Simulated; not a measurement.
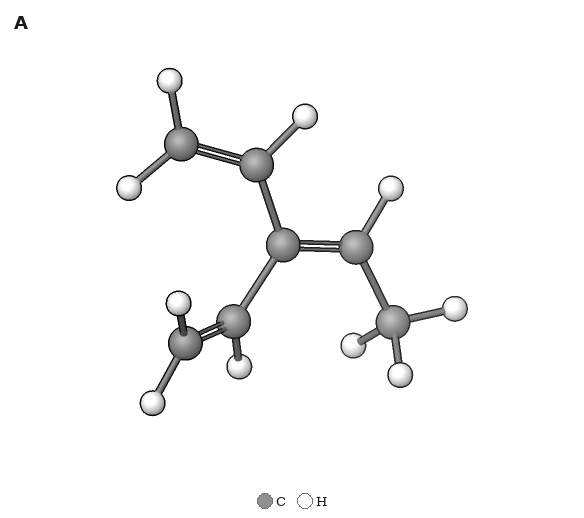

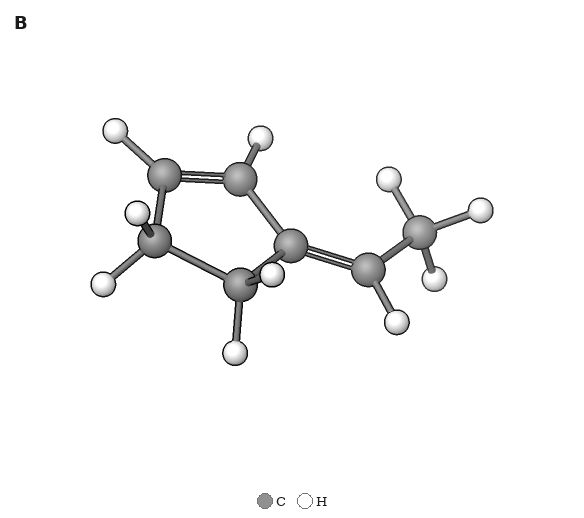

2 stationary structures of one formula. Geometries: PBE-D4/def2-SVP. Electronic energies: PBE-D4/def2-SVP, without zero-point energy. No frequency run is at hand to confirm each as a minimum. Each is one conformer, not always the lowest.

> Are they conformers, stereoisomers or constitutional isomers?

They are constitutional isomers of C7H10: A `C=CC(C=C)=CC`, B `C/C=C1\C=CCC1`.

> Rank them by energy, lowest first.

B is lowest; A lies 1.000 eV above it.

Of two timed runs behind this (inputs of 17 atoms), the shorter took 26 s of wall time and the longer 63 s, on 2 threads of AMD EPYC 7R13. The hosts were shared, so the times are rough. The program was a development build.
